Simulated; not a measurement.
## C2H9AlClN: geometry relaxation (part 1 of 2)

C2H9AlClN, computed with UKS B3LYP-D4/def2-SVP.

The input holds or restrains some coordinates. It belongs to a series of runs on one base structure; here: pulled along the bonds that form and break, towards end A. Figures and captions count atoms from 1; the log counts them from 0 in places.

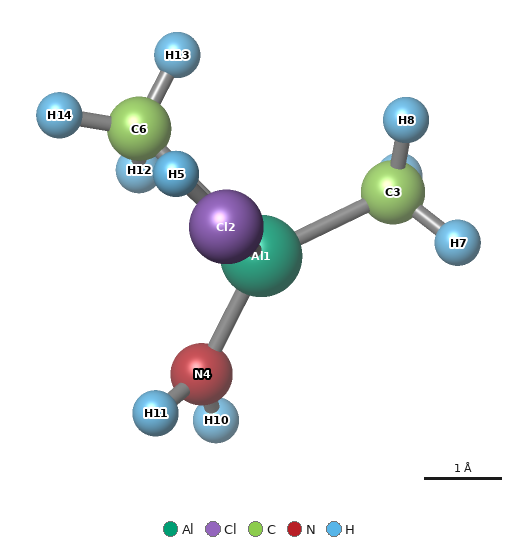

Figure 1. The starting structure (ball-and-stick view, seen at a tilt; atoms are numbered from 1 in the order of the input). Sticks mark near contacts. Bond lengths as drawn: Al–C 1.98 to 2.29 Å, Al–Cl 2.60 Å, Al–H 1.86 Å, Al–N 1.77 Å, C–H 1.09 to 1.10 Å and H–N 1.01 Å.

## Key numbers

```csv
quantity,value
outcome,converged under the restraints of the input
total energy,−22826.6718 eV
mean-field energy,−22826.2535 eV
"largest force (length of the vector) at the end, held atoms and coordinates included",0.911 eV/Å
hardware,"4 threads of Arm Neoverse N1, 16 GiB of memory available, shared host"
wall time,63 s (CPU time 4 min)
peak memory,0.43 GiB
```

## The input
```yaml
crystal:
  periodic: [false, false, false]
  atoms:
    - { symbol: Al, position_ang: [0.4366, -0.3218, 0.0697] }
    - { symbol: Cl, position_ang: [1.9298, 1.7778, 0.4267] }
    - { symbol: C, position_ang: [0.2785, -0.752, -1.8529] }
    - { symbol: "N", position_ang: [0.6329, -1.3362, 1.5107] }
    - { symbol: H, position_ang: [0.197, 1.4707, 0.5076] }
    - { symbol: C, position_ang: [-1.1768, 1.2456, 0.5173] }
    - { symbol: H, position_ang: [1.1533, -1.3139, -2.1948] }
    - { symbol: H, position_ang: [0.237, 0.1561, -2.4591] }
    - { symbol: H, position_ang: [-0.5961, -1.3539, -2.1112] }
    - { symbol: H, position_ang: [0.4395, -2.3228, 1.6152] }
    - { symbol: H, position_ang: [1.1408, -1.0264, 2.3304] }
    - { symbol: H, position_ang: [-1.5961, 0.259, 0.7413] }
    - { symbol: H, position_ang: [-1.5904, 1.6071, -0.4192] }
    - { symbol: H, position_ang: [-1.4859, 1.9107, 1.3183] }
magnetization:
  spin_polarized: true
basis:
  gaussian: { orbitals: def2-SVP }
hamiltonian:
  xc: b3lyp
  dispersion: d4
relax:
  f_tol: 0.15
  max_steps: 25
  restrain:
    - { distance: [0, 5], at: 3.27, k: 30.0 }
    - { distance: [4, 1], at: 2.63, k: 30.0 }
    - { distance: [0, 1], at: 2.23, k: 30.0 }
    - { distance: [4, 5], at: 1.07, k: 30.0 }
output:
  orbitals: {}
```

Launch command:
```bash
dft run input.yaml --threads 4 --pin off --max-ram 5120MiB --backend cpu --events-out ev --progress --plain --runs-dir out
```

## What the program printed
```
The last accepted step is kept in [file] (removed where the run ends without a failure and the disk answers)
Engine: dft, aarch64-unknown-linux-gnu
Functional definition: B3LYP
  parameter a0 = 0.2
  parameter ax = 0.72
  parameter ac = 0.81
  exchange = (1 - a0 - ax)*slater_x + ax*b88_x + a0*exact_x
  correlation = (1 - ac)*vwn_rpa_c + ac*lyp_c
1315 factors; integrals over basis functions are off by at most 3.8e-4 eV
mean field evaluation 1: about -22808.9344 eV, gradient 5.9e1 eV
mean field evaluation 2: about -22793.2616 eV, gradient 7.8e1 eV
mean field evaluation 4: about -22824.2559 eV, gradient 4.0e0 eV
mean field evaluation 8: about -22824.3452 eV, gradient 5.7e-2 eV
mean field evaluation 16: about -22824.3453 eV, gradient 4.1e-5 eV
mean field -22824.34526328 eV, -838.7792175288 hartree, gradient 4.1e-5 eV, S^2 0.000000; 0 other end points of the search recorded, 0 dependent functions left out
the calculation of the forces begins
reference -22824.34554933 eV, -838.7792280407 hartree; 29, 29 occupied and 94, 94 virtual orbitals, 1315 factors
relax step   1: F+E_penalty+E_count = -22824.79850908 eV  Δ(F+E_penalty+E_count) = +0.000e0 eV  max|allowed force component| = 2.700e0 eV/Å  E_restraint = 29.23523815 eV  max|allowed force component, restraints' pulls added| = 3.786e1 eV/Å  Δτ_max = 0.0000 Å  (28 SCF iters, accepted)
  distance Al 0 - C 5 = 2.2935 Å
  distance H 4 - Cl 1 = 1.7617 Å
  distance Al 0 - Cl 1 = 2.6010 Å
  distance H 4 - C 5 = 1.3922 Å
these checks for a lower state are left out or cut short: starts, cluster_reference, orbital_swaps, neighbouring_geometries, increment
1315 factors; integrals over basis functions are off by at most 6.0e-4 eV
mean field -22824.85797857 eV, -838.7980594682 hartree, gradient 1.7e-5 eV, S^2 0.000000; 0 other end points of the search recorded, 0 dependent functions left out
[... from here on the field's lines of each further geometry are left out, up to the last ...]
relax step   2: F+E_penalty+E_count = -22825.30237126 eV  Δ(F+E_penalty+E_count) = -5.039e-1 eV  max|allowed force component| = 3.261e0 eV/Å  E_restraint = 14.75294927 eV  max|allowed force component, restraints' pulls added| = 2.583e1 eV/Å  Δτ_max = 0.1949 Å  (29 SCF iters, accepted)
relax step   3: F+E_penalty+E_count = -22825.66317990 eV  Δ(F+E_penalty+E_count) = -3.608e-1 eV  max|allowed force component| = 4.622e0 eV/Å  E_restraint = 5.39185670 eV  max|allowed force component, restraints' pulls added| = 1.418e1 eV/Å  Δτ_max = 0.1950 Å  (30 SCF iters, accepted)
relax step   4: F+E_penalty+E_count = -22825.84696198 eV  Δ(F+E_penalty+E_count) = -1.838e-1 eV  max|allowed force component| = 3.936e0 eV/Å  E_restraint = 0.93925857 eV  max|allowed force component, restraints' pulls added| = 5.470e0 eV/Å  Δτ_max = 0.1933 Å  (30 SCF iters, accepted)
relax step   5: F+E_penalty+E_count = -22826.45955337 eV  Δ(F+E_penalty+E_count) = -6.126e-1 eV  max|allowed force component| = 2.053e0 eV/Å  E_restraint = 0.04067850 eV  max|allowed force component, restraints' pulls added| = 1.696e0 eV/Å  Δτ_max = 0.1912 Å  (30 SCF iters, accepted)
relax step   6: F+E_penalty+E_count = -22826.62795720 eV  Δ(F+E_penalty+E_count) = -1.684e-1 eV  max|allowed force component| = 8.045e-1 eV/Å  E_restraint = 0.02715264 eV  max|allowed force component, restraints' pulls added| = 7.734e-1 eV/Å  Δτ_max = 0.1948 Å  (30 SCF iters, accepted)
relax step   7: F+E_penalty+E_count = -22826.61896800 eV  Δ(F+E_penalty+E_count) = +8.989e-3 eV  max|allowed force component| = 1.282e0 eV/Å  E_restraint = 0.01935196 eV  max|allowed force component, restraints' pulls added| = 1.282e0 eV/Å  Δτ_max = 0.2000 Å  (30 SCF iters, rejected (line search))
relax step   8: F+E_penalty+E_count = -22826.66085997 eV  Δ(F+E_penalty+E_count) = -3.290e-2 eV  max|allowed force component| = 7.642e-1 eV/Å  E_restraint = 0.02224021 eV  max|allowed force component, restraints' pulls added| = 2.006e-1 eV/Å  Δτ_max = 0.0974 Å  (29 SCF iters, accepted)
relax step   9: F+E_penalty+E_count = -22826.66911351 eV  Δ(F+E_penalty+E_count) = -8.254e-3 eV  max|allowed force component| = 7.727e-1 eV/Å  E_restraint = 0.02068219 eV  max|allowed force component, restraints' pulls added| = 6.251e-2 eV/Å  Δτ_max = 0.1000 Å  (29 SCF iters, accepted)
relax step  10: F+E_penalty+E_count = -22826.66745860 eV  Δ(F+E_penalty+E_count) = +1.655e-3 eV  max|allowed force component| = 7.953e-1 eV/Å  E_restraint = 0.02105836 eV  max|allowed force component, restraints' pulls added| = 2.612e-1 eV/Å  Δτ_max = 0.1465 Å  (29 SCF iters, rejected (line search))
the calculation of the forces begins
reference -22826.25351411 eV, -838.8493444532 hartree; 29, 29 occupied and 94, 94 virtual orbitals, 1315 factors
relax step  11: F+E_penalty+E_count = -22826.67152577 eV  Δ(F+E_penalty+E_count) = -2.412e-3 eV  max|allowed force component| = 7.937e-1 eV/Å  E_restraint = 0.01937041 eV  max|allowed force component, restraints' pulls added| = 5.624e-2 eV/Å  Δτ_max = 0.0715 Å  (26 SCF iters, accepted)
  distance Al 0 - C 5 = 3.2687 Å
  distance H 4 - Cl 1 = 2.6358 Å
  distance Al 0 - Cl 1 = 2.1993 Å
  distance H 4 - C 5 = 1.0877 Å
1315 factors; integrals over basis functions are off by at most 8.2e-4 eV
mean field evaluation 96: about -22826.2532 eV, gradient 4.7e-3 eV
```

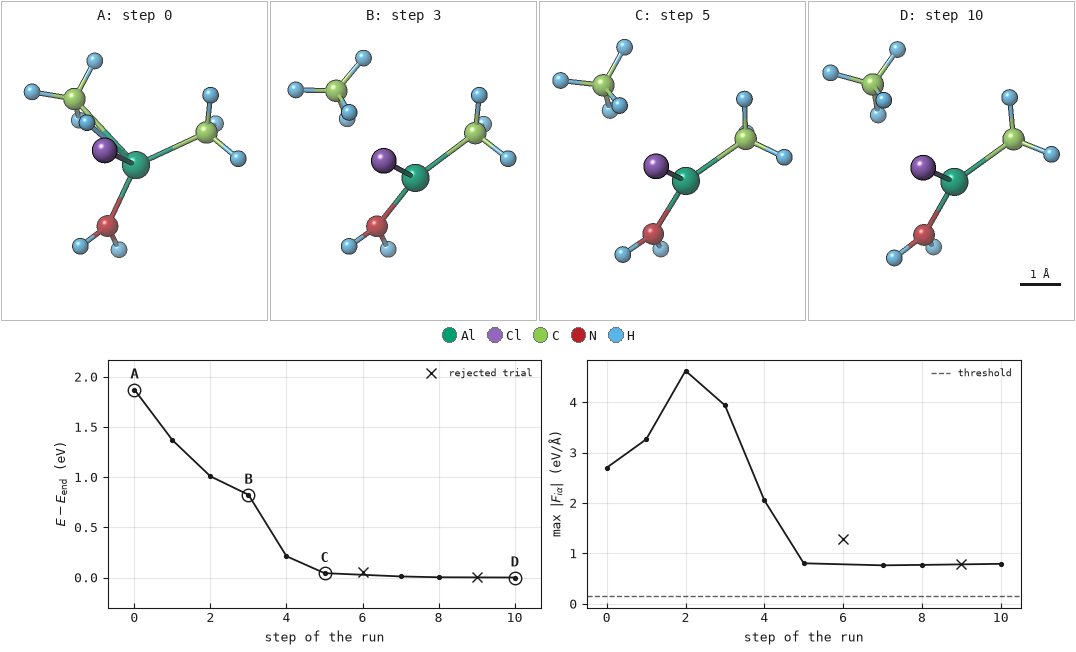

Figure 2. Frames of the restrained relaxation (ball-and-stick view, seen on its broad side) above the curves, on which the letters mark them (the first geometry is step 0 here and step 1 in the log).

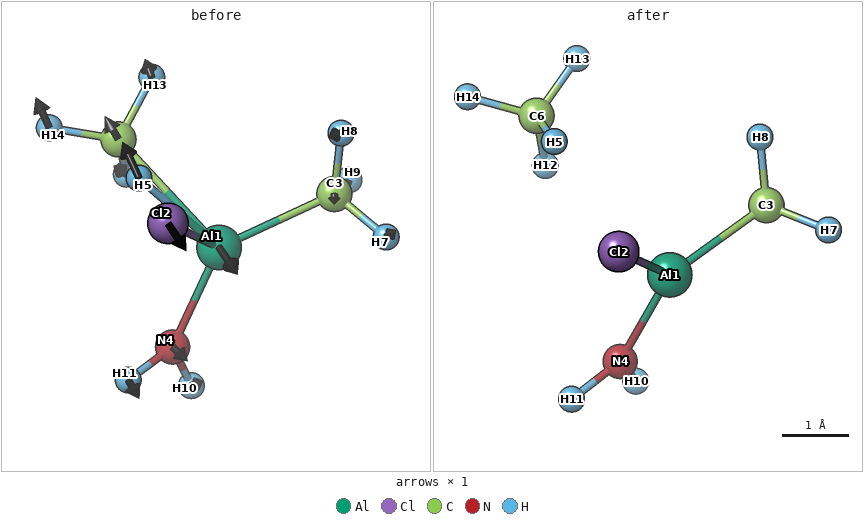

Figure 3. Before (left) and after (right) the restrained relaxation, at one scale (ball-and-stick view, seen on its broad side). The black arrows give the displacements, at true length. The energy falls by 1.873 eV in 10 geometry steps. Largest force component: 2.7 eV/Å at the start, 0.79 eV/Å at the end. The line search rejected the trial steps at points 6, 9 (counted from 0) and went back. The largest moves after the best rigid fit, 0.66 Å, are those of Al1 and H5. Largest moves by element: H 0.66 Å, Al 0.65 Å, Cl 0.52 Å, C 0.42 Å, N 0.33 Å. Among the contacts that change: Al1–C6 2.294 → 3.269 Å, Al1–H5 1.861 → 2.724 Å, Al1–Cl2 2.601 → 2.199 Å, H5–C6 1.392 → 1.088 Å. Bonds break: Al1–C6 (2.29 → 3.27 Å). Among the angles that change: Cl2–Al1–C3 110.8° → 119.3°, Cl2–Al1–N4 106.7° → 115.1°, C3–Al1–N4 132.4° → 125.6°. (Atoms are counted from 1 in the order of the input.)

```
mean field -22826.25322380 eV, -838.8493337845 hartree, gradient 8.4e-5 eV, S^2 0.000000; 1 other end points of the search recorded, 0 dependent functions left out
the calculation of the forces begins
reference -22826.25351411 eV, -838.8493444532 hartree; 29, 29 occupied and 94, 94 virtual orbitals, 1315 factors
Total energy: -22826.67181608 eV, -838.8647167671 hartree
Atom 0 at     1.074086    -0.462276     0.025343 Å, force     0.453244     0.777053     0.144247 eV/Å
Atom 1 at     2.226015     1.372979     0.401934 Å, force    -0.317738    -0.793652    -0.148486 eV/Å
Atom 2 at     0.419055    -0.821944    -1.766568 Å, force    -0.019315     0.004204    -0.032995 eV/Å
Atom 3 at     0.899423    -1.536107     1.418155 Å, force     0.004198    -0.009567     0.019124 eV/Å
Atom 4 at    -0.373313     1.808204     0.440163 Å, force     0.313805     0.132398    -0.036463 eV/Å
Atom 5 at    -1.433691     1.576878     0.512249 Å, force    -0.498073    -0.130900     0.006988 eV/Å
Atom 6 at     1.226935    -1.235224    -2.397205 Å, force    -0.033174     0.017092     0.025940 eV/Å
Atom 7 at     0.074650     0.107983    -2.250519 Å, force     0.008561    -0.043193     0.024232 eV/Å
Atom 8 at    -0.414287    -1.545541    -1.775284 Å, force     0.036004     0.025836     0.003233 eV/Å
Atom 9 at     0.403251    -2.422573     1.420999 Å, force     0.006956     0.018316    -0.007887 eV/Å
Atom 10 at     1.289750    -1.351058     2.337873 Å, force    -0.007526    -0.004569    -0.017016 eV/Å
Atom 11 at    -1.583514     0.534641     0.839995 Å, force     0.008785     0.052527    -0.008924 eV/Å
Atom 12 at    -1.918889     1.727629    -0.464575 Å, force     0.035090    -0.014767     0.056245 eV/Å
Atom 13 at    -1.889370     2.246410     1.257439 Å, force     0.009184    -0.030779    -0.028238 eV/Å
Dipole moment:    -0.310191    -0.463698     0.056482 e Å
```

## Trajectory as extended XYZ (Å, eV, eV/Å), 11 frames, from step=1 to step=11
```
14
Properties=species:S:1:pos:R:3:forces:R:3 step=1 energy=-22824.79851
Al    0.4366   -0.3218    0.0697    1.0411   1.0778  -0.2159
Cl    1.9298    1.7778    0.4267   -0.1074  -1.2287  -0.2336
C     0.2785   -0.7520   -1.8529   -0.0128   0.0985   0.6528
N     0.6329   -1.3362    1.5107   -0.0058   0.0010  -0.0593
H     0.1970    1.4707    0.5076   -2.7001   0.1129   0.1593
C    -1.1768    1.2456    0.5173    2.0638  -0.0888  -0.3663
H     1.1533   -1.3139   -2.1948    0.2922  -0.1447   0.0372
H     0.2370    0.1561   -2.4591   -0.0292   0.3364  -0.0823
H    -0.5961   -1.3539   -2.1112   -0.3388  -0.1893   0.0198
H     0.4395   -2.3228    1.6152   -0.0821  -0.1992  -0.1570
H     1.1408   -1.0264    2.3304    0.0715   0.1784   0.0987
H    -1.5961    0.2590    0.7413   -0.2498  -0.2644   0.1476
H    -1.5904    1.6071   -0.4192   -0.0703   0.1181  -0.4638
H    -1.4859    1.9107    1.3183    0.1277   0.1919   0.4627
14
Properties=species:S:1:pos:R:3:forces:R:3 step=2 energy=-22825.30237
Al    0.6128   -0.3603    0.0434    1.0665   1.7842  -0.0385
Cl    2.0229    1.7245    0.4065   -0.4265  -1.7769  -0.3407
C     0.2813   -0.7530   -1.8521    0.0101   0.0610   0.4441
N     0.6353   -1.3383    1.5140    0.0824  -0.0747  -0.1002
H     0.0043    1.4422    0.5154   -2.9016   0.0953   0.0995
C    -1.2430    1.3305    0.5394    3.2227  -3.2610  -1.4013
H     1.1552   -1.3154   -2.1960    0.2856  -0.1621  -0.1535
H     0.2370    0.1583   -2.4589    0.0326   0.2522   0.0088
H    -0.5983   -1.3548   -2.1095   -0.2067  -0.1281   0.1831
H     0.4387   -2.3246    1.6141   -0.1238  -0.1981  -0.1139
H     1.1415   -1.0266    2.3327    0.1037   0.1546   0.1809
H    -1.5944    0.2711    0.7412    0.2170   0.9311  -0.0142
H    -1.5974    1.6163   -0.4280   -0.4904   0.6165  -0.7488
H    -1.4958    1.9300    1.3378   -0.8716   1.7059   1.9948
```
